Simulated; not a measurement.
# AlAs and GaAs mixed: the bands of Al₃GaAs₄

An alloy of AlAs and GaAs with 25 % of GaAs (Al₃GaAs₄, 16 atoms in one periodic arrangement; its atoms are relaxed, its cell lies between those of the end members). It has the zinc-blende structure. Each dot is a level of the alloy's cell, equal ones taken together; its area is the share that it holds at that wave vector k of the small cell. Computed with LDA (a plane-wave cutoff of 420 eV and 4 × 4 × 4 k-points). Zero is the highest filled state on the path.

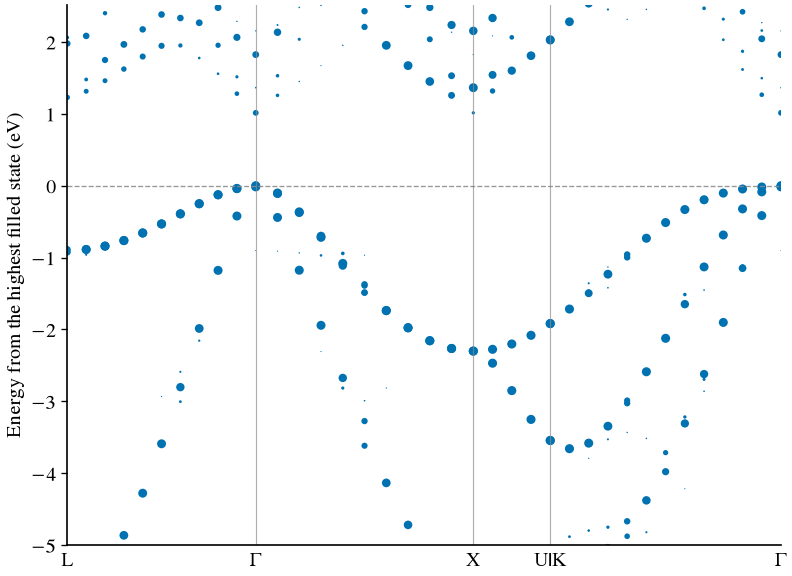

Listed are the band edges at the labelled points, among levels that hold over a fifth of a state. Levels within 0.08 eV are counted together, so the share can exceed one. Of the labelled points, Γ has the lowest empty level, at 1.01 eV.

| point | highest filled level (eV) | small-cell states held | lowest empty level (eV) | small-cell states held  |
| --- | --- | --- | --- | --- |
| L | −0.88 | 1.99 | 1.23 | 0.34 |
| Γ | 0.00 | 2.93 | 1.01 | 0.40 |
| X | −2.30 | 1.99 | 1.36 | 0.96 |
| U | −1.92 | 0.99 | 2.03 | 0.93 |
| K | −1.92 | 0.99 | 2.02 | 0.92 |

The functional lowers Γ against X, so which of the two valleys is lower can differ in the real alloy. Semilocal gaps are too small as a rule, and one small cell can't show the smooth broadening of a true random alloy. Spin–orbit coupling is left out.

Cost of the run (SCF, states at listed k-points and DOS, LDA, Al3GaAs4, 16 atoms, k-mesh 4×4×4, cutoff 420 eV): 57 s of wall time on 4 threads of Arm Neoverse V2, shared host.
